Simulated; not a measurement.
# ClGaH₃N with the probe Cl-: a probe moved round a molecule

How does the energy of ClGaH₃N (SMILES [NH2][GaH][Cl]) with the probe Cl- change over two coordinates at once? A grid of runs gives the map.

The runs use an electronic-structure code; RKS PBE0-D4/def2-SVPD.

## 1. The system as given

SMILES `[NH2][GaH][Cl]`, 6 atoms, charge 0, spin multiplicity 1.

Atoms are counted from 1 here; the program's logs count them from 0.

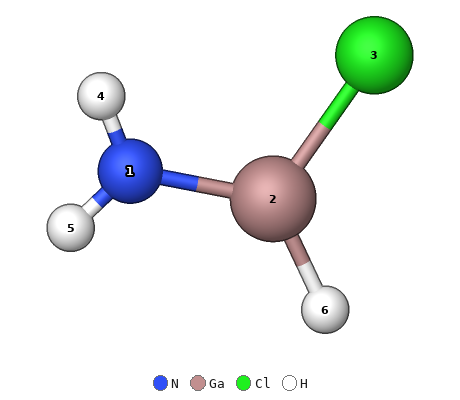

Start geometry, drawn with nitrogen blue, gallium pink, chlorine green, hydrogen white; atoms are numbered from 1 in the order of the file.

Geometry (Å):

```xyz
6

N    -0.1748    0.6607    0.7637
Ga   -0.0912   -0.4892   -0.6387
Cl    1.9153   -1.2877   -0.9645
H     0.6362    0.9006    1.3321
H    -1.0233    1.1339    1.0694
H    -1.2623   -0.9183   -1.5620
```

This geometry comes from a loose relaxation at PBE in a small basis, which is not shown.

## 2. The minimum at this level

Input file input.yaml:

```yaml
crystal:
  periodic: [false, false, false]
  atoms:
    - { symbol: "N", position_ang: [-0.174812, 0.660711, 0.763662] }
    - { symbol: Ga, position_ang: [-0.091154, -0.489162, -0.638719] }
    - { symbol: Cl, position_ang: [1.915291, -1.287723, -0.96447] }
    - { symbol: H, position_ang: [0.63624, 0.900579, 1.332086] }
    - { symbol: H, position_ang: [-1.023294, 1.133899, 1.069447] }
    - { symbol: H, position_ang: [-1.262262, -0.918314, -1.562006] }
basis:
  gaussian: { orbitals: def2-SVPD }
hamiltonian:
  xc: pbe0
  dispersion: d4
output:
  forces: true
relax:
  f_tol: 0.003
  max_steps: 120
```

On the command line:

```sh
$ dft run input.yaml --threads 1 --pin off --max-ram 2560MiB --backend cpu --events-out ev --progress --plain --runs-dir out
```

Standard output (excerpt; [...] marks lines left out):

```text
Warning: RAYON_NUM_THREADS=1 ignored (pool sized by the plan → 1); use --threads N
[...]
Functional definition: PBE0
[...]
1123 factors; integrals over basis functions are off by at most 2.9e-4 eV
[...]
mean field -66417.47540120 eV, -2440.7972016124 hartree, gradient 5.4e-5 eV, S^2 0.000000; 0 other end points of the search recorded, 0 dependent functions left out
[...]
reference -66417.47543666 eV, -2440.7972029154 hartree; 29, 29 occupied and 80, 80 virtual orbitals, 1123 factors
relax step   1: F+E_penalty+E_count = -66417.56998250 eV  Δ(F+E_penalty+E_count) = +0.000e0 eV  max|allowed force component| = 3.271e-1 eV/Å  Δτ_max = 0.0000 Å  (26 SCF iters, accepted)
[...]
relax step   4: F+E_penalty+E_count = -66417.57845412 eV  Δ(F+E_penalty+E_count) = -4.036e-6 eV  max|allowed force component| = 4.423e-3 eV/Å  Δτ_max = 0.0007 Å  (20 SCF iters, accepted)
[...]
relax step   5: F+E_penalty+E_count = -66417.57845588 eV  Δ(F+E_penalty+E_count) = -1.760e-6 eV  max|allowed force component| = 1.620e-3 eV/Å  Δτ_max = 0.0008 Å  (20 SCF iters, accepted)
1123 factors; integrals over basis functions are off by at most 3.1e-4 eV
mean field -66417.48338058 eV, -2440.7974948490 hartree, gradient 1.6e-5 eV, S^2 0.000000; 1 other end points of the search recorded, 0 dependent functions left out
[...]
reference -66417.48341602 eV, -2440.7974961515 hartree; 29, 29 occupied and 80, 80 virtual orbitals, 1123 factors
Total energy: -66417.57849132 eV, -2440.8009901045 hartree
Atom 0 at    -0.173994     0.657070     0.758898 Å, force     0.000945    -0.000005     0.001366 eV/Å
Atom 1 at    -0.087658    -0.484510    -0.631682 Å, force    -0.000100    -0.000730    -0.001620 eV/Å
Atom 2 at     1.900547    -1.282317    -0.962591 Å, force    -0.000429     0.000094     0.000208 eV/Å
Atom 3 at     0.628344     0.896791     1.324839 Å, force    -0.000726     0.000480    -0.000207 eV/Å
Atom 4 at    -1.015764     1.125797     1.062178 Å, force     0.000005    -0.000195    -0.000370 eV/Å
Atom 5 at    -1.251466    -0.912841    -1.551643 Å, force     0.000305     0.000356     0.000624 eV/Å
Dipole moment:    -0.442209     0.292392     0.216976 e Å
```

It took 15 s on 1 thread of Intel Xeon 6975P-C (Granite Rapids), shared host; peak memory 0.26 GiB.

Step by step:

```csv
step,energy from step 1 (eV),largest force component (eV/Å)
1,0.0000,0.3271
2,-0.0079,0.0929
3,-0.0085,0.0108
4,-0.0085,0.0044
5,-0.0085,0.0016
```

Distances of close pairs at the start and the end, largest changes first:

```csv
bond,before (Å),after (Å),change (Å)
Ga2–Cl3,2.184,2.168,-0.016
N1–Ga2,1.815,1.801,-0.014
N1–H5,1.018,1.010,-0.008
N1–H4,1.019,1.011,-0.008
Ga2–H6,1.552,1.544,-0.008
```

## 3. The part Cl− alone, at the geometry typed

Input file input.yaml:

```yaml
crystal:
  periodic: [false, false, false]
  atoms:
    - { symbol: Cl, position_ang: [0.0, 0.0, 0.0] }
total_charge: -1
basis:
  gaussian: { orbitals: def2-SVPD }
hamiltonian:
  xc: pbe0
```

On the command line:

```sh
$ dft run input.yaml --threads 1 --pin off --max-ram 2560MiB --backend cpu --events-out ev --progress --plain --runs-dir out
```

Standard output:

```text
Warning: RAYON_NUM_THREADS=1 ignored (pool sized by the plan → 1); use --threads N
Engine: dft, x86_64-unknown-linux-gnu
[... 1 set-up line as earlier in the session ...]
  parameter a = 0.25
  parameter kappa = 0.804
  parameter beta = 0.06672455060314922
  exchange = (1 - a)*pbe_x(kappa = kappa, mu = beta*pi^2/3) + a*exact_x
  correlation = pbe_c(beta = beta)
241 factors; their error is unknown
mean field evaluation 1: about -12514.4560 eV, gradient 2.8e1 eV
mean field evaluation 2: about -12514.5157 eV, gradient 2.9e1 eV
mean field evaluation 4: about -12516.6742 eV, gradient 1.3e-1 eV
mean field evaluation 8: about -12516.7547 eV, gradient 1.5e-4 eV
mean field -12516.75470856 eV, -459.9822513785 hartree, gradient 1.6e-6 eV, S^2 0.000000; 0 other end points of the search recorded, 0 dependent functions left out
reference -12516.75472559 eV, -459.9822520042 hartree; 9, 9 occupied and 18, 18 virtual orbitals, 241 factors
Total energy: -12516.75472559 eV, -459.9822520042 hartree
```

It took 0.14 s on 1 thread of Intel Xeon 6975P-C (Granite Rapids), shared host; peak memory 0.078 GiB.

## 4. The grid

The probe is moved over a plane parallel to the molecule's main plane, 3.10 Å above it (x and y are the axes of that plane, centred on the molecule).

The axes are (1) x of the probe's Cl atom: 11 values from −3.65 Å; (2) y of the probe's Cl atom: 11 values from −3.65 Å.

Nothing else is relaxed (molecule and probe rigid). Energies count from molecule and probe far apart, each relaxed in its own basis (no counterpoise correction). Points are written as (first, second).

The probe Cl- moves over a plane: parallel to the molecule's main plane, 3.10 Å above it. The molecule is turned into the frame of its main axes, as the inputs below show.

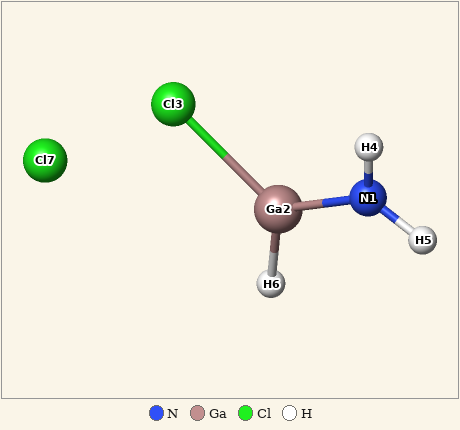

The geometry at (−2.19 Å, 1.46 Å).

Of the runs on the grid, 3 are shown in the steps below; the others differ only in the two coordinates.

## 5. Grid point (−2.19 Å, 1.46 Å)

Input file input.yaml:

```yaml
crystal:
  periodic: [false, false, false]
  atoms:
    - { symbol: "N", position_ang: [1.574703, 0.412243, 0.0] }
    - { symbol: Ga, position_ang: [0.169696, -0.714844, 0.0] }
    - { symbol: Cl, position_ang: [-1.7444, 0.302601, 0.0] }
    - { symbol: H, position_ang: [1.473601, 1.417867, -0.000718] }
    - { symbol: H, position_ang: [2.541663, 0.120265, -0.000229] }
    - { symbol: H, position_ang: [0.220666, -2.258103, 0.000325] }
    - { symbol: Cl, position_ang: [-2.19, 1.46, 3.1] }
total_charge: -1
basis:
  gaussian: { orbitals: def2-SVPD }
hamiltonian:
  xc: pbe0
  dispersion: d4
output:
  forces: true
```

On the command line:

```sh
$ dft run input.yaml --threads 1 --pin off --max-ram 2560MiB --backend cpu --events-out ev --progress --plain --runs-dir out
```

Standard output (excerpt; [...] marks lines left out):

```text
Warning: RAYON_NUM_THREADS=1 ignored (pool sized by the plan → 1); use --threads N
[...]
[... 1 set-up line as earlier in the session ...]
[...]
1284 factors; integrals over basis functions are off by at most 1.3e-3 eV
[...]
mean field -78934.09521944 eV, -2900.7744958630 hartree, gradient 5.1e-5 eV, S^2 0.000000; 0 other end points of the search recorded, 0 dependent functions left out
[...]
reference -78934.09525752 eV, -2900.7744972623 hartree; 38, 38 occupied and 98, 98 virtual orbitals, 1284 factors
Total energy: -78934.23946957 eV, -2900.7797969575 hartree
Atom 0 at     1.574703     0.412243     0.000000 Å, force     0.384556    -0.046082    -0.192377 eV/Å
Atom 1 at     0.169696    -0.714844     0.000000 Å, force    -0.823824     0.424992     0.263904 eV/Å
Atom 2 at    -1.744400     0.302601     0.000000 Å, force     0.368353    -0.321211    -0.379428 eV/Å
Atom 3 at     1.473601     1.417867    -0.000718 Å, force    -0.088030    -0.019690     0.099984 eV/Å
Atom 4 at     2.541663     0.120265    -0.000229 Å, force    -0.017164     0.036905     0.023836 eV/Å
Atom 5 at     0.220666    -2.258103     0.000325 Å, force     0.127923    -0.114165    -0.024483 eV/Å
Atom 6 at    -2.190000     1.460000     3.100000 Å, force     0.048187     0.039251     0.208563 eV/Å
Dipole moment:     1.897596    -1.257948    -2.132076 e Å
```

Run time: 4.4 s. Hardware: 1 thread of Intel Xeon 6975P-C (Granite Rapids), shared host; peak memory 0.34 GiB.

Energy on the map's scale: 9 kJ/mol.

## 6. Point (0.00 Å, −0.73 Å)

input.yaml: that of step 5 with these lines changed.

```diff
@@ -9,3 +9,3 @@
     - { symbol: H, position_ang: [0.220666, -2.258103, 0.000325] }
-    - { symbol: Cl, position_ang: [-2.19, 1.46, 3.1] }
+    - { symbol: Cl, position_ang: [0.0, -0.73, 3.1] }
 total_charge: -1
```

On the command line:

```sh
$ dft run input.yaml --threads 1 --pin off --max-ram 2560MiB --backend cpu --events-out ev --progress --plain --runs-dir out
```

Standard output (excerpt; [...] marks lines left out):

```text
Warning: RAYON_NUM_THREADS=1 ignored (pool sized by the plan → 1); use --threads N
[...]
[... 1 set-up line as earlier in the session ...]
[...]
1283 factors; integrals over basis functions are off by at most 1.6e-3 eV
[...]
mean field -78934.95792803 eV, -2900.8061998190 hartree, gradient 3.1e-5 eV, S^2 0.000000; 0 other end points of the search recorded, 0 dependent functions left out
[...]
reference -78934.95796537 eV, -2900.8062011910 hartree; 38, 38 occupied and 98, 98 virtual orbitals, 1283 factors
Total energy: -78935.12635931 eV, -2900.8123895544 hartree
Atom 0 at     1.574703     0.412243     0.000000 Å, force     0.449283     0.377113    -0.711044 eV/Å
Atom 1 at     0.169696    -0.714844     0.000000 Å, force    -0.053921    -0.342784     2.120434 eV/Å
Atom 2 at    -1.744400     0.302601     0.000000 Å, force    -0.419322     0.248664    -0.491642 eV/Å
Atom 3 at     1.473601     1.417867    -0.000718 Å, force    -0.002357    -0.075339     0.090972 eV/Å
Atom 4 at     2.541663     0.120265    -0.000229 Å, force    -0.071089     0.015019     0.059678 eV/Å
Atom 5 at     0.220666    -2.258103     0.000325 Å, force     0.003864    -0.095559    -0.423755 eV/Å
Atom 6 at     0.000000    -0.730000     3.100000 Å, force     0.093541    -0.127116    -0.644643 eV/Å
Dipole moment:     0.423725     0.177181    -1.688003 e Å
```

Wall time 4.5 s (1 thread of Intel Xeon 6975P-C (Granite Rapids), shared host); peak memory 0.34 GiB.

Energy on the map's scale: −77 kJ/mol.

## 7. Point (−2.92 Å, 0.00 Å)

input.yaml: that of step 6 with these lines changed.

```diff
@@ -9,3 +9,3 @@
     - { symbol: H, position_ang: [0.220666, -2.258103, 0.000325] }
-    - { symbol: Cl, position_ang: [0.0, -0.73, 3.1] }
+    - { symbol: Cl, position_ang: [-2.92, 0.0, 3.1] }
 total_charge: -1
```

On the command line:

```sh
$ dft run input.yaml --threads 1 --pin off --max-ram 2560MiB --backend cpu --events-out ev --progress --plain --runs-dir out
```

Standard output (excerpt; [...] marks lines left out):

```text
Warning: RAYON_NUM_THREADS=1 ignored (pool sized by the plan → 1); use --threads N
[...]
[... 1 set-up line as earlier in the session ...]
[...]
1284 factors; integrals over basis functions are off by at most 1.3e-3 eV
[...]
mean field -78934.08937088 eV, -2900.7742809324 hartree, gradient 4.9e-5 eV, S^2 0.000000; 0 other end points of the search recorded, 0 dependent functions left out
[...]
reference -78934.08940905 eV, -2900.7742823350 hartree; 38, 38 occupied and 98, 98 virtual orbitals, 1284 factors
Total energy: -78934.23256745 eV, -2900.7795433095 hartree
Atom 0 at     1.574703     0.412243     0.000000 Å, force     0.425685     0.059963    -0.123833 eV/Å
Atom 1 at     0.169696    -0.714844     0.000000 Å, force    -0.966221     0.220036     0.280505 eV/Å
Atom 2 at    -1.744400     0.302601     0.000000 Å, force     0.453244    -0.156171    -0.399625 eV/Å
Atom 3 at     1.473601     1.417867    -0.000718 Å, force    -0.052478    -0.033306     0.047460 eV/Å
Atom 4 at     2.541663     0.120265    -0.000229 Å, force    -0.009245     0.040459     0.027174 eV/Å
Atom 5 at     0.220666    -2.258103     0.000325 Å, force     0.139690    -0.072604    -0.053564 eV/Å
Atom 6 at    -2.920000     0.000000     3.100000 Å, force     0.009325    -0.058378     0.221883 eV/Å
Dipole moment:     2.394085    -0.262651    -2.135465 e Å
```

Wall time 4.4 s (1 thread of Intel Xeon 6975P-C (Granite Rapids), shared host); peak memory 0.34 GiB.

Energy on the map's scale: 10 kJ/mol.

## 8. All points together

121 points were computed. Energies in kJ/mol, from molecule and probe far apart, each relaxed in its own basis (no counterpoise correction):

```
y of the probe's Cl atom (Å) ↓, x of the probe's Cl atom (Å) →  −3.65  −2.92  −2.19  −1.46  −0.73  0.00  0.73  1.46  2.19  2.92  3.65
                                                          3.65      9      8      5      2     −2    −7   −12   −15   −17   −17   −17
                                                          2.92      9      8      6      2     −4   −11   −16   −19   −21   −21   −20
                                                          2.19     10      9      7      2     −7   −15   −19   −21   −23   −24   −24
                                                          1.46     10     10      9      2    −11   −21   −23   −21   −22   −25   −27
                                                          0.73     11     12     11      0    −21   −36   −33   −23   −22   −26   −29
                                                          0.00     10     10      6    −11    −41   −59   −53   −36   −29   −30   −31
                                                         −0.73      7      4     −5    −28    −58   −77   −71   −53   −40   −35   −33
                                                         −1.46      5     −2    −14    −35    −60   −75   −72   −59   −46   −38   −33
                                                         −2.19      2     −4    −16    −32    −48   −58   −58   −51   −42   −35   −30
                                                         −2.92      1     −4    −13    −24    −34   −41   −42   −39   −35   −30   −25
                                                         −3.65      1     −4    −10    −17    −24   −28   −30   −29   −27   −24   −21
```

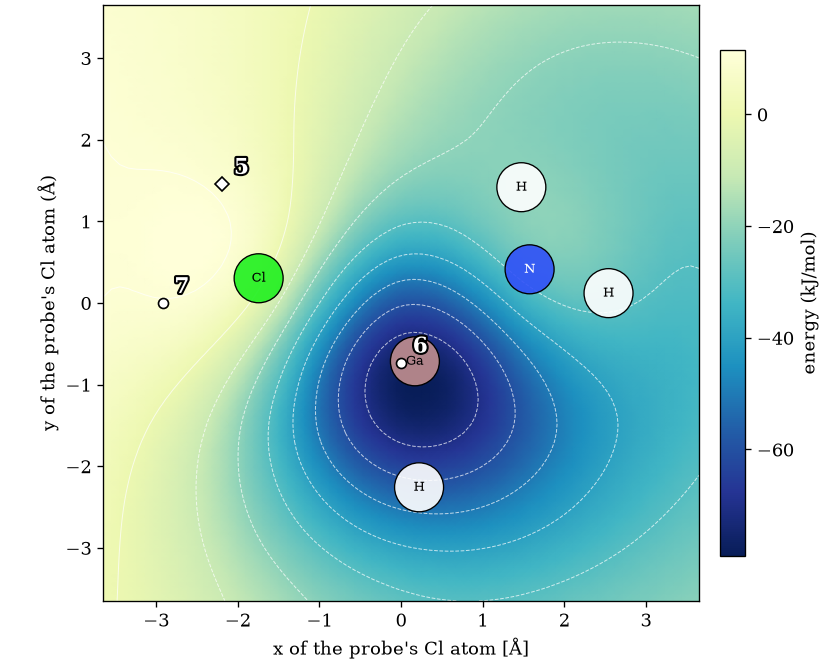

The map; numbers mark the steps of this session that print a point's run. The picture shows a smooth colour map, labelled circles for the molecule's atoms, projected on the plane.

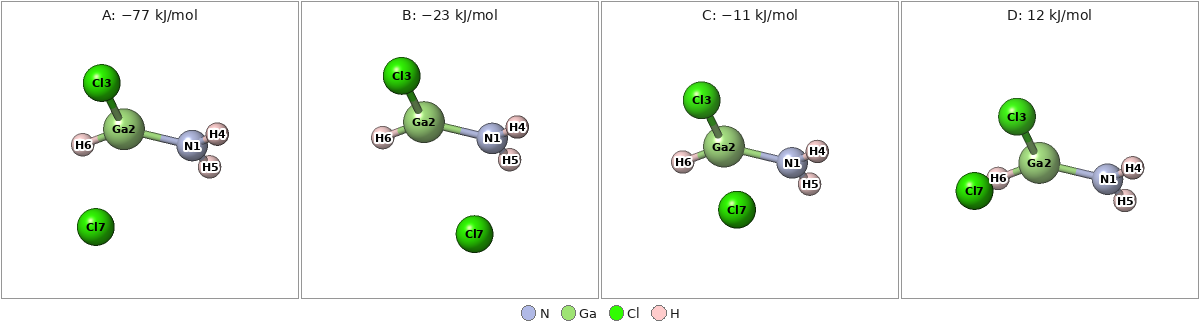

Structures on the grid, at one scale: A at (0.00 Å, −0.73 Å); B at (1.46 Å, 0.73 Å); C at (−0.73 Å, 1.46 Å); D at (−2.92 Å, 0.73 Å).

The charge on the probe (e) at each point:

| y of the probe's Cl atom (Å) ↓, x of the probe's Cl atom (Å) → | −3.65 | −2.92 | −2.19 | −1.46 | −0.73 | 0.00 | 0.73 | 1.46 | 2.19 | 2.92 | 3.65 |
| --- | --- | --- | --- | --- | --- | --- | --- | --- | --- | --- | --- |
| 3.65 | −0.999 | −0.999 | −0.998 | −0.997 | −0.996 | −0.994 | −0.993 | −0.993 | −0.994 | −0.996 | −0.998 |
| 2.92 | −0.999 | −0.998 | −0.996 | −0.994 | −0.992 | −0.990 | −0.988 | −0.989 | −0.991 | −0.994 | −0.997 |
| 2.19 | −0.999 | −0.996 | −0.992 | −0.987 | −0.985 | −0.982 | −0.983 | −0.985 | −0.988 | −0.992 | −0.995 |
| 1.46 | −0.997 | −0.992 | −0.983 | −0.975 | −0.968 | −0.965 | −0.970 | −0.978 | −0.984 | −0.989 | −0.992 |
| 0.73 | −0.996 | −0.988 | −0.972 | −0.954 | −0.939 | −0.934 | −0.943 | −0.961 | −0.977 | −0.986 | −0.990 |
| 0.00 | −0.995 | −0.984 | −0.962 | −0.931 | −0.912 | −0.909 | −0.917 | −0.939 | −0.965 | −0.981 | −0.987 |
| −0.73 | −0.994 | −0.982 | −0.956 | −0.921 | −0.902 | −0.902 | −0.910 | −0.930 | −0.957 | −0.976 | −0.985 |
| −1.46 | −0.993 | −0.981 | −0.959 | −0.928 | −0.906 | −0.903 | −0.914 | −0.934 | −0.958 | −0.975 | −0.985 |
| −2.19 | −0.994 | −0.984 | −0.968 | −0.945 | −0.924 | −0.916 | −0.924 | −0.943 | −0.964 | −0.978 | −0.987 |
| −2.92 | −0.995 | −0.989 | −0.978 | −0.963 | −0.948 | −0.940 | −0.943 | −0.956 | −0.971 | −0.982 | −0.990 |
| −3.65 | −0.997 | −0.993 | −0.987 | −0.978 | −0.969 | −0.965 | −0.966 | −0.973 | −0.982 | −0.989 | −0.994 |

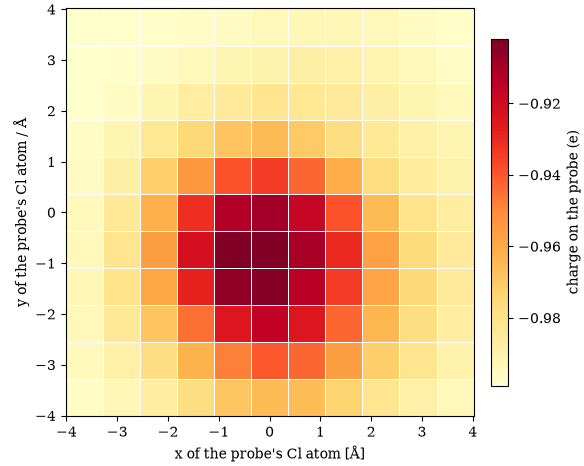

The charge on the probe over the grid. In the figure: one coloured cell a grid point.

## 9. What came out

| quantity | value |
| --- | --- |
| lowest point | (0.00 Å, −0.73 Å) [nearest 1 Ga at 3.10 Å], −77 kJ/mol |
| highest computed point | (−2.92 Å, 0.73 Å), 88 kJ/mol above the lowest |
| charge on the probe (e) | −0.999 at (−3.65 Å, 2.19 Å) to −0.902 at (−0.73 Å, −0.73 Å); −0.902 at the lowest point |
| time for the whole task | 9.3 min on 1 thread, shared host |

In words: The lowest computed point is at (0.00 Å, −0.73 Å) [nearest 1 Ga at 3.10 Å], −77 kJ/mol from molecule and probe far apart, each relaxed in its own basis (no counterpoise correction). The grid is coarse, so the lowest point of the scanned range may lie between grid points; coordinates that were held can hide deeper minima. The grid shows no other well, apart from its symmetry copies. The highest computed point, (−2.92 Å, 0.73 Å) [nearest 1 Cl at 3.34 Å], lies 88 kJ/mol above the lowest. Fitted over the points near the minimum, the curvatures are about 0.39 and 0.45 eV/Å² along the soft and the stiff direction. No counterpoise correction was made, so wells between separate parts tend to come out somewhat too deep.
